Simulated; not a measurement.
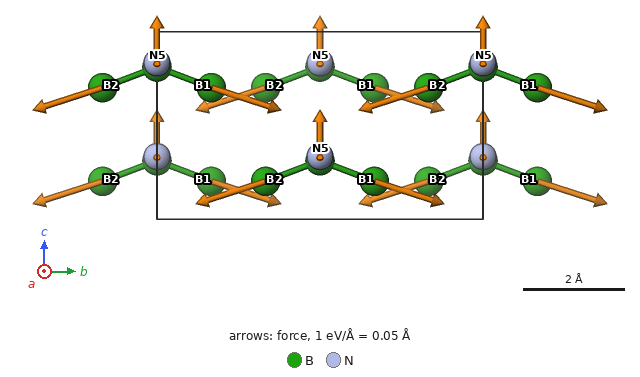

Starting geometry of solid B3N2 (built on the random type) (coarse preliminary run) with the computed forces as orange arrows. The picture is a ball-and-stick view of the conventional cell (4 times the calculation's cell), seen along the a axis. Lengths and directions refer to the drawn axes.

Case: random cell with space group Fmm2 (No. 42).

Theory: DFT PBE, scalar-relativistic, plane waves, PAW. (plane-wave cutoff 420 eV; k-point mesh 6 × 6 × 6; occupations gaussian; smearing width 0.1 eV; no spin polarisation; cell and atoms relaxed; force threshold 0.04 eV/Å; at most 70 steps)

What follows when this structure is relaxed?

It isn't relaxed: the largest force vector, on B atoms, is 29.54 eV/Å. The final displacements follow the starting forces only in part (cosine between the two patterns 0.72). The energy falls by 14.027 eV per cell of the calculation in 21 accepted moves (27 points after the start). The largest force component goes from 28 to 0.018 eV/Å. The pressure goes from 118.46 to 0.13 GPa. The line search rejected the trial steps at points 9, 13, 16 of the run, counted from 0. The SCF was repeated 3 times at an unchanged geometry on a basis and grid sized afresh for the cell, which shifted the energy by 0.430 eV per cell of the calculation at most. The largest moves relative to the cell, 0.49 Å, are those of B atoms. Largest moves by element: B 0.49 Å, N 0.39 Å. Cell: a 5.747 → 7.088 Å (+23.3 %), b 6.490 → 8.669 Å (+33.6 %), c 3.730 → 3.070 Å (−17.7 %). Volume +35.6 %. Near-neighbour distances that change, for instance: B–B 2.163 → 3.823 Å, B–B 1.157 → 1.970 Å, B–N 1.865 → 2.487 Å, B–B 2.156 → 1.618 Å. New near contacts form: B–B (2.16 → 1.62 Å). Bond angles that change, for instance: B–B–B 138.5° → 152.1°, N–B–N 173.4° → 160.8°. The space group stays Fmm2 (No. 42).

Time and hardware: the PBE cell relaxation behind this (5 atoms in its input) needed 92 s of wall time on one thread of Arm Neoverse V1, with a peak memory of 0.34 GiB. Command: `dft run input.yaml --threads 1 --pin off --max-ram 2560MiB --backend cpu --events-out ev --progress --plain --runs-dir out`. The host was shared, and the program was a development build.
